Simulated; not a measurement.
**BF4: geometry relaxation**

The run: geometry relaxation of BF4, multiplicity 2. Method and program: B3LYP/6-31G*, UKS.

The geometry was optimised with B3LYP/6-31G*. Figures and captions count atoms from 1; the log counts them from 0 in places.

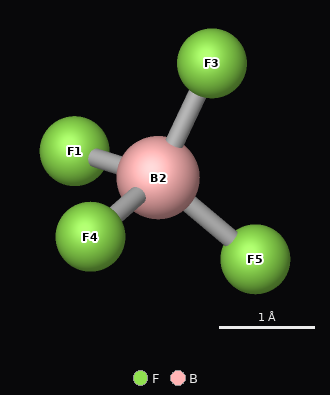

Figure 1. The starting structure (ball-and-stick view, seen at a tilt; atoms are numbered from 1 in the order of the input). Bond lengths as drawn: B–F 1.41 Å.

Key numbers:

```tsv
quantity	value
outcome	converged
total energy	−424.278554 hartree
basis functions	75
largest force	0.005 eV/Å
⟨S²⟩	0.754
SCF solution under orbital rotations	stable
dipole moment	0.87 D
hardware	1 thread of Arm Neoverse V2, 24 GiB of memory available, shared host
wall time	68 s
peak memory	0.18 GiB
```

Input file:
```yaml
crystal:
  periodic: [false, false, false]
  atoms:
    - symbol: F
      position_ang: [-0.057284, -0.040293, 1.408023]
    - symbol: B
      position_ang: [0.000001, -0.000003, 0.000011]
    - symbol: F
      position_ang: [0.951603, -0.933637, -0.458508]
    - symbol: F
      position_ang: [-1.266066, -0.319995, -0.531172]
    - symbol: F
      position_ang: [0.371745, 1.293927, -0.418354]
basis:
  gaussian:
    orbitals: "6-31G*"
magnetization:
  spin_polarized: true
  initial_magnetization: 1
hamiltonian:
  xc: {name: B3LYP}
relax: {}
```

Run as:
```bash
dft run job.yaml --threads 1 --pin off --max-ram 3480MiB --events-out events.jsonl --progress --plain --runs-dir runs
```

Log:
```
The last accepted step is kept in runs//last_step.txt (removed where the run ends without a failure and the disk answers)
Functional definition: B3LYP
  name "B3LYP"
  parameter a0 = 0.2
  parameter ax = 0.72
  parameter ac = 0.81
  exchange = (1 - a0 - ax)*slater_x + ax*b88_x + a0*exact_x
  correlation = (1 - ac)*vwn_rpa_c + ac*lyp_c
702 factors; integrals over basis functions are off by at most 2.2e-4 eV
mean field evaluation 1: about -11542.8038 eV, gradient 2.6e1 eV
mean field evaluation 2: about -11532.2453 eV, gradient 5.9e1 eV
mean field evaluation 4: about -11544.5376 eV, gradient 7.9e0 eV
mean field evaluation 8: about -11544.8021 eV, gradient 1.3e0 eV
mean field evaluation 16: about -11544.8258 eV, gradient 1.8e-2 eV
mean field evaluation 32: about -11544.8829 eV, gradient 1.5e-5 eV
mean field evaluation 64: about -11544.8599 eV, gradient 4.0e-1 eV
mean field -11544.88286345 eV, -424.2666198293 hartree, gradient 1.9e-6 eV, S^2 0.753749; 10 other end points of the search recorded, 0 dependent functions left out
the calculation of the forces begins
reference -11544.88298509 eV, -424.2666242993 hartree; 21, 20 occupied and 54, 55 virtual orbitals, 702 factors
WARN: the results are in doubt because the forces break the atoms' symmetry
relax step   1: F+E_penalty+E_count = -11544.88286345 eV  Δ(F+E_penalty+E_count) = +0.000e0 eV  max|allowed force component| = 6.984e-1 eV/Å  Δτ_max = 0.0000 Å  (302 SCF iters, accepted)
these checks for a lower state are left out or cut short: starts, cluster_reference, orbital_swaps, neighbouring_geometries, increment
702 factors; integrals over basis functions are off by at most 2.1e-4 eV
mean field -11544.91731265 eV, -424.2678858140 hartree, gradient 1.1e-5 eV, S^2 0.753688; 0 other end points of the search recorded, 0 dependent functions left out
[... from here on the field's lines of each further geometry are left out, up to the last ...]
relax step   2: F+E_penalty+E_count = -11544.91731265 eV  Δ(F+E_penalty+E_count) = -3.445e-2 eV  max|allowed force component| = 3.278e-1 eV/Å  Δτ_max = 0.0205 Å  (53 SCF iters, accepted)
relax step   3: F+E_penalty+E_count = -11544.93038645 eV  Δ(F+E_penalty+E_count) = -1.307e-2 eV  max|allowed force component| = 2.628e-2 eV/Å  Δτ_max = 0.0250 Å  (44 SCF iters, accepted)
relax step   4: F+E_penalty+E_count = -11544.93052254 eV  Δ(F+E_penalty+E_count) = -1.361e-4 eV  max|allowed force component| = 2.097e-3 eV/Å  Δτ_max = 0.0029 Å  (32 SCF iters, accepted)
relax step   5: F+E_penalty+E_count = -11544.93327733 eV  Δ(F+E_penalty+E_count) = -2.755e-3 eV  max|allowed force component| = 1.494e-1 eV/Å  Δτ_max = 0.0281 Å  (65 SCF iters, accepted)
relax step   6: F+E_penalty+E_count = -11544.94245065 eV  Δ(F+E_penalty+E_count) = -9.173e-3 eV  max|allowed force component| = 1.994e-1 eV/Å  Δτ_max = 0.0308 Å  (70 SCF iters, accepted)
relax step   7: F+E_penalty+E_count = -11544.95799375 eV  Δ(F+E_penalty+E_count) = -1.554e-2 eV  max|allowed force component| = 1.044e0 eV/Å  Δτ_max = 0.0682 Å  (89 SCF iters, accepted)
relax step   8: F+E_penalty+E_count = -11544.99846496 eV  Δ(F+E_penalty+E_count) = -4.047e-2 eV  max|allowed force component| = 1.100e0 eV/Å  Δτ_max = 0.0337 Å  (64 SCF iters, accepted)
relax step   9: F+E_penalty+E_count = -11545.05842297 eV  Δ(F+E_penalty+E_count) = -5.996e-2 eV  max|allowed force component| = 3.637e0 eV/Å  Δτ_max = 0.1159 Å  (55 SCF iters, accepted)
relax step  10: F+E_penalty+E_count = -11545.18128597 eV  Δ(F+E_penalty+E_count) = -1.229e-1 eV  max|allowed force component| = 4.917e-1 eV/Å  Δτ_max = 0.0922 Å  (40 SCF iters, accepted)
relax step  11: F+E_penalty+E_count = -11545.18800485 eV  Δ(F+E_penalty+E_count) = -6.719e-3 eV  max|allowed force component| = 3.914e-1 eV/Å  Δτ_max = 0.0427 Å  (38 SCF iters, accepted)
relax step  12: F+E_penalty+E_count = -11545.19321717 eV  Δ(F+E_penalty+E_count) = -5.212e-3 eV  max|allowed force component| = 6.101e-1 eV/Å  Δτ_max = 0.0600 Å  (41 SCF iters, accepted)
relax step  13: F+E_penalty+E_count = -11545.20712203 eV  Δ(F+E_penalty+E_count) = -1.390e-2 eV  max|allowed force component| = 8.444e-2 eV/Å  Δτ_max = 0.0219 Å  (41 SCF iters, accepted)
relax step  14: F+E_penalty+E_count = -11545.20743850 eV  Δ(F+E_penalty+E_count) = -3.165e-4 eV  max|allowed force component| = 1.941e-2 eV/Å  Δτ_max = 0.0039 Å  (32 SCF iters, accepted)
relax step  15: F+E_penalty+E_count = -11545.20746489 eV  Δ(F+E_penalty+E_count) = -2.639e-5 eV  max|allowed force component| = 2.333e-2 eV/Å  Δτ_max = 0.0020 Å  (32 SCF iters, accepted)
the calculation of the forces begins
reference -11545.20760729 eV, -424.2785539452 hartree; 21, 20 occupied and 54, 55 virtual orbitals, 702 factors
relax step  16: F+E_penalty+E_count = -11545.20748595 eV  Δ(F+E_penalty+E_count) = -2.106e-5 eV  max|allowed force component| = 4.641e-3 eV/Å  Δτ_max = 0.0005 Å  (29 SCF iters, accepted)
702 factors; integrals over basis functions are off by at most 4.6e-4 eV
mean field evaluation 224: about -11545.2075 eV, gradient 1.2e-3 eV
```

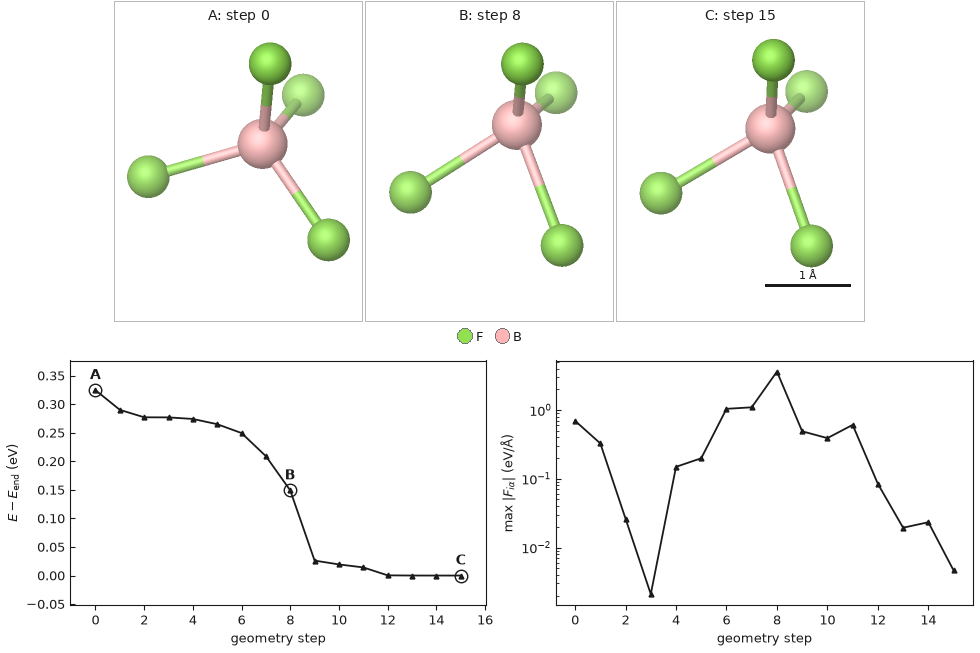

Figure 2. Frames of the relaxation (ball-and-stick view, seen at a tilt) above the curves, on which the letters mark them (the first geometry is step 0 here and step 1 in the log).

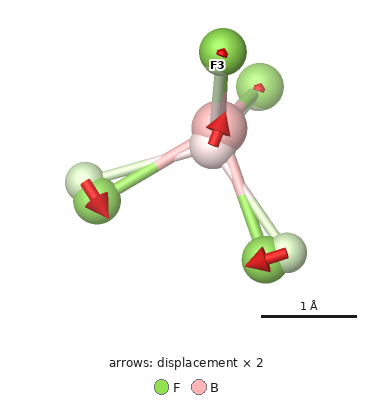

Figure 3. Start (faint) and end (solid) with the displacements as red arrows, magnified 2 times (ball-and-stick view, seen at a tilt). The two geometries are laid on each other by the best rigid fit. The largest moves after the best rigid fit, 0.24 Å, are those of F4 and F5. By element the largest moves are F 0.24 Å, B 0.19 Å. Distances before and after: B2–F4 1.410 → 1.499 Å, B2–F3 1.410 → 1.328 Å. Among the angles that change: F4–B2–F5 109.5° → 79.9°, F1–B2–F3 109.5° → 119.8°, F1–B2–F4 109.5° → 112.6°. The energy falls by 0.325 eV in 15 geometry steps. Largest force component: 0.7 eV/Å at the start, 0.0046 eV/Å at the end. (Atoms are counted from 1 in the order of the input.)

```
mean field -11545.20748595 eV, -424.2785494860 hartree, gradient 4.2e-5 eV, S^2 0.753934; 3 other end points of the search recorded, 0 dependent functions left out
the calculation of the forces begins
reference -11545.20760729 eV, -424.2785539452 hartree; 21, 20 occupied and 54, 55 virtual orbitals, 702 factors
Total energy: -11545.20760729 eV, -424.2785539452 hartree
Atom 0 at    -0.040020    -0.071980     1.432777 Å, force     0.002194    -0.001918    -0.004641 eV/Å
Atom 1 at     0.105806    -0.115733     0.113045 Å, force    -0.002938     0.002704     0.001832 eV/Å
Atom 2 at     0.980145    -0.956900    -0.427802 Å, force     0.000276    -0.001577     0.002415 eV/Å
Atom 3 at    -1.205910    -0.103287    -0.611981 Å, force     0.000736    -0.000414     0.000315 eV/Å
Atom 4 at     0.159978     1.247899    -0.506038 Å, force    -0.000267     0.001205     0.000078 eV/Å
Dipole moment:    -0.099214     0.108533    -0.106133 e Å
```

Trajectory as extended XYZ (Å, eV, eV/Å), 16 frames, from step=1 to step=16:
```
5
Properties=species:S:1:pos:R:3:forces:R:3 step=1 energy=-11544.88286
F    -0.0573   -0.0403    1.4080   -0.0431  -0.2368  -0.6847
B     0.0000    0.0000    0.0000    0.0000   0.0000  -0.0001
F     0.9516   -0.9336   -0.4585   -0.2662   0.5737   0.3565
F    -1.2661   -0.3200   -0.5312    0.5009   0.3615   0.3817
F     0.3717    1.2939   -0.4184   -0.1915  -0.6984  -0.0533
5
Properties=species:S:1:pos:R:3:forces:R:3 step=2 energy=-11544.91731
F    -0.0617   -0.0573    1.3976   -0.0291  -0.1422  -0.3124
B     0.0000    0.0000    0.0000    0.0000  -0.0001  -0.0001
F     0.9578   -0.9186   -0.4461   -0.0953   0.2777   0.1804
F    -1.2644   -0.3037   -0.5189    0.2132   0.1924   0.1906
F     0.3683    1.2797   -0.4326   -0.0888  -0.3278  -0.0585
5
Properties=species:S:1:pos:R:3:forces:R:3 step=3 energy=-11544.93039
F    -0.0676   -0.0798    1.3883   -0.0059  -0.0190   0.0178
B     0.0000    0.0000    0.0000    0.0000  -0.0001   0.0001
F     0.9690   -0.9019   -0.4312    0.0263  -0.0032   0.0039
F    -1.2663   -0.2834   -0.5045   -0.0244   0.0109   0.0022
F     0.3649    1.2650   -0.4526    0.0039   0.0115  -0.0239
5
Properties=species:S:1:pos:R:3:forces:R:3 step=4 energy=-11544.93052
F    -0.0683   -0.0826    1.3885   -0.0005  -0.0018   0.0010
B     0.0000    0.0000    0.0000    0.0000  -0.0001   0.0001
F     0.9713   -0.9007   -0.4299    0.0021   0.0001   0.0006
F    -1.2678   -0.2812   -0.5032   -0.0017   0.0012   0.0004
F     0.3648    1.2645   -0.4555    0.0002   0.0006  -0.0021
5
Properties=species:S:1:pos:R:3:forces:R:3 step=5 energy=-11544.93328
F    -0.0700   -0.0738    1.3971    0.0110   0.0096  -0.0617
B     0.0011   -0.0176    0.0219    0.0113  -0.1056   0.1494
F     0.9741   -0.8939   -0.4439   -0.0157   0.0201  -0.0089
F    -1.2639   -0.2701   -0.5140    0.0012   0.0267  -0.0358
F     0.3587    1.2553   -0.4611   -0.0079   0.0492  -0.0429
5
Properties=species:S:1:pos:R:3:forces:R:3 step=6 energy=-11544.94245
F    -0.0702   -0.0664    1.4034    0.0262   0.0210  -0.0161
B     0.0026   -0.0363    0.0462    0.0538  -0.1660   0.1994
F     0.9758   -0.8880   -0.4559   -0.0403   0.0303  -0.0207
F    -1.2597   -0.2586   -0.5256    0.0401   0.0905  -0.0929
F     0.3516    1.2494   -0.4681   -0.0798   0.0242  -0.0697
5
Properties=species:S:1:pos:R:3:forces:R:3 step=7 energy=-11544.95799
F    -0.0672   -0.0534    1.4153   -0.0150  -0.0382   0.6984
B     0.0080   -0.0771    0.1007    0.4714  -0.2304  -1.0445
F     0.9767   -0.8800   -0.4771   -0.2603  -0.0110   0.3157
F    -1.2479   -0.2311   -0.5535    0.1961   0.2668   0.0196
F     0.3305    1.2416   -0.4852   -0.3922   0.0128   0.0107
5
Properties=species:S:1:pos:R:3:forces:R:3 step=8 energy=-11544.99847
F    -0.0623   -0.0579    1.4251   -0.0639   0.0164   0.3703
B     0.0203   -0.0844    0.1049    1.0996  -0.5910  -0.7590
F     0.9764   -0.8941   -0.4715   -0.4496   0.0702   0.4677
F    -1.2323   -0.2058   -0.5644   -0.0495   0.3591  -0.0880
F     0.2979    1.2422   -0.4940   -0.5366   0.1453   0.0091
5
Properties=species:S:1:pos:R:3:forces:R:3 step=9 energy=-11545.05842
F    -0.0479   -0.0509    1.4459   -0.1365  -0.1446   1.7399
B     0.0645   -0.1563    0.1732    0.9212  -0.0989  -3.6368
F     0.9804   -0.9255   -0.4737   -0.6421   0.1386   1.1786
F    -1.1897   -0.1121   -0.6176    0.1620   0.0699   0.4693
F     0.1926    1.2448   -0.5278   -0.3045   0.0351   0.2491
5
Properties=species:S:1:pos:R:3:forces:R:3 step=10 energy=-11545.18129
F    -0.0596   -0.0678    1.4297    0.3055   0.0299   0.2135
B     0.1220   -0.1079    0.1197   -0.1328  -0.3104  -0.4917
F     0.9655   -0.9818   -0.4434   -0.0292   0.4799   0.3527
F    -1.1805   -0.1149   -0.5968   -0.2696   0.1346  -0.2055
F     0.1527    1.2724   -0.5092    0.1262  -0.3340   0.1310
5
Properties=species:S:1:pos:R:3:forces:R:3 step=11 energy=-11545.18800
F    -0.0503   -0.0640    1.4304    0.1804  -0.0511   0.2055
B     0.0942   -0.1402    0.1182    0.0428   0.0638  -0.3914
F     0.9751   -0.9711   -0.4392   -0.0459   0.2479   0.2434
F    -1.1760   -0.1112   -0.5958   -0.2072   0.0906  -0.1577
F     0.1570    1.2866   -0.5137    0.0299  -0.3511   0.1002
5
Properties=species:S:1:pos:R:3:forces:R:3 step=12 energy=-11545.19322
F    -0.0522   -0.0828    1.4268    0.0620   0.1011  -0.0266
B     0.1116   -0.0991    0.1035   -0.1405  -0.1528   0.6101
F     0.9792   -0.9398   -0.4250    0.3396  -0.3889  -0.2494
F    -1.2134   -0.1077   -0.5951   -0.1856   0.0411  -0.2245
F     0.1748    1.2294   -0.5101   -0.0755   0.3995  -0.1097
5
Properties=species:S:1:pos:R:3:forces:R:3 step=13 energy=-11545.20712
F    -0.0403   -0.0713    1.4334    0.0019  -0.0122  -0.0549
B     0.1038   -0.1154    0.1120    0.0844  -0.0649   0.0748
F     0.9813   -0.9558   -0.4287   -0.0426   0.0172   0.0271
F    -1.2049   -0.1024   -0.6113   -0.0571  -0.0244  -0.0216
F     0.1601    1.2450   -0.5054    0.0134   0.0844  -0.0253
5
Properties=species:S:1:pos:R:3:forces:R:3 step=14 energy=-11545.20744
F    -0.0404   -0.0716    1.4327    0.0043  -0.0037  -0.0169
B     0.1054   -0.1155    0.1127    0.0089  -0.0076   0.0079
F     0.9801   -0.9569   -0.4283   -0.0124   0.0101   0.0108
F    -1.2066   -0.1047   -0.6116    0.0187   0.0183   0.0007
F     0.1614    1.2486   -0.5055   -0.0194  -0.0170  -0.0024
5
Properties=species:S:1:pos:R:3:forces:R:3 step=15 energy=-11545.20746
F    -0.0401   -0.0718    1.4324    0.0025  -0.0044   0.0233
B     0.1061   -0.1161    0.1134   -0.0169   0.0183  -0.0180
F     0.9799   -0.9568   -0.4279    0.0168  -0.0167  -0.0027
F    -1.2055   -0.1030   -0.6119   -0.0077  -0.0051  -0.0018
F     0.1596    1.2477   -0.5060    0.0053   0.0079  -0.0009
5
Properties=species:S:1:pos:R:3:forces:R:3 step=16 energy=-11545.20749
F    -0.0400   -0.0720    1.4328    0.0022  -0.0019  -0.0046
B     0.1058   -0.1157    0.1130   -0.0029   0.0027   0.0018
F     0.9801   -0.9569   -0.4278    0.0003  -0.0016   0.0024
F    -1.2059   -0.1033   -0.6120    0.0007  -0.0004   0.0003
F     0.1600    1.2479   -0.5060   -0.0003   0.0012   0.0001
```

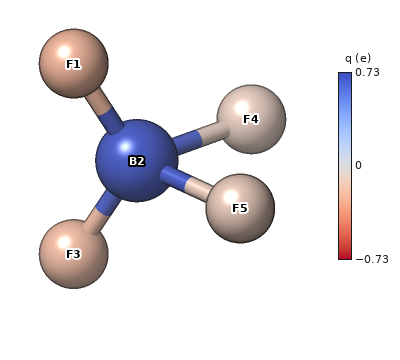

Figure 4. Mulliken charges, as the colour of each atom (ball-and-stick view, seen at a tilt; atoms are numbered from 1 in the order of the input; Mulliken charges depend strongly on the basis). By element: F −0.23 to −0.11 and B +0.69 e.
